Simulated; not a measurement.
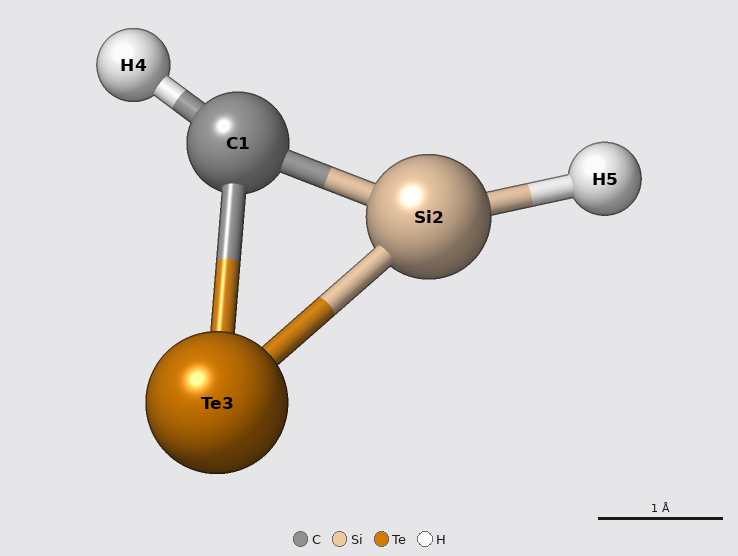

The view is orthographic, and the bar gives the scale. Computed geometry: PBE0-D4/def2-TZVP optimisation. No frequency run is at hand to confirm it as a minimum.

Write Cartesian coordinates in Å in the frame of the picture: x to the right, y up, z towards the viewer, origin at the mean of the atomic positions.

```xyz
5
CH2SiTe
C   -0.70   0.47  -0.15
Si   0.84  -0.13  -0.02
Te  -0.87  -1.63   0.80
H   -1.54   1.10  -0.35
H    2.27   0.18  -0.28
```

Run time: the PBE0-D4/def2-TZVP relaxation behind this (5 atoms in its input) took 22 s on 2 threads of Arm Neoverse V1. The host was shared, and the program was a development build.
